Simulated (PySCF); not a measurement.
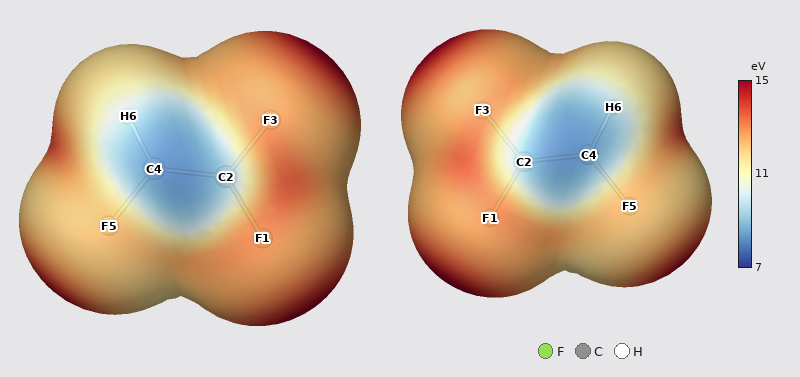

*C2HF3, SMILES `FC(F)=CF`. Average local ionisation energy on the surface of electron density 0.001 a.u. (back view left, front view right).*

Computed with PySCF, PBE/def2-TZVP, geometry: GFN2-xTB. No frequency check shows the geometry to be a minimum.

Locate the minima of the map.

Answer. The lowest value is 8.0 eV, off the C2–C4 bond (2.1 to 2.2 Å from its atoms), and at like points elsewhere. Further minima include 11.6 eV, 1.7 Å from F5; 11.8 eV, 1.7 Å from F5; 12.2 eV, about equally far (1.8 Å) from F1 and F3, over C2 (2.2 Å). For comparison, the highest occupied orbital lies at −6.2 eV.

What volume does the surface enclose, and what is the dipole moment?

Answer. About 73 Å³; the dipole moment is 1.1 D.

The PySCF run behind this (6 atoms in its input) took 16 s of wall time on one thread of Intel Xeon Platinum 8375C (Ice Lake). The host was shared with other jobs, which can slow a run.
